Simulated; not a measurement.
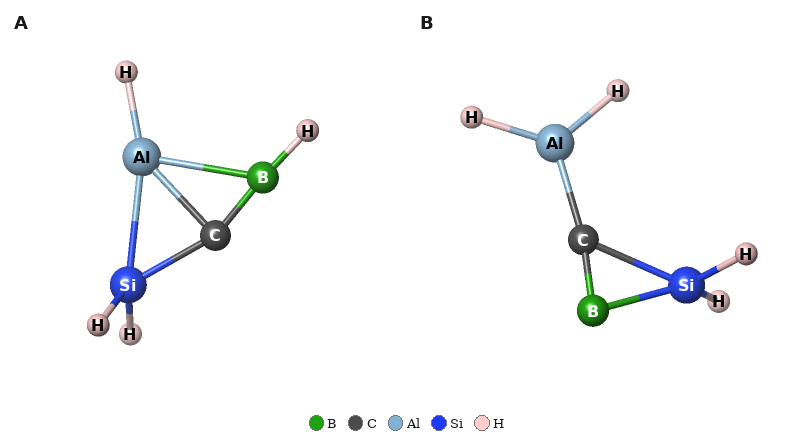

2 stationary structures of one formula. Geometries: PBE-D4/def2-SVP. Electronic energies: PBE-D4/def2-SVP, without zero-point energy. No frequency run is at hand to confirm each as a minimum. Each is one conformer, not always the lowest.

### Which is lowest in energy, and by how much?

A is lowest (Cs); B lies 37.2 kcal/mol above it.

Timing: of two timed runs behind this (inputs of 8 atoms), the shorter took 14 s of wall time and the longer 35 s, on 2 threads of Intel Xeon 6975P-C. The hosts were shared with other jobs. The program was a development build.
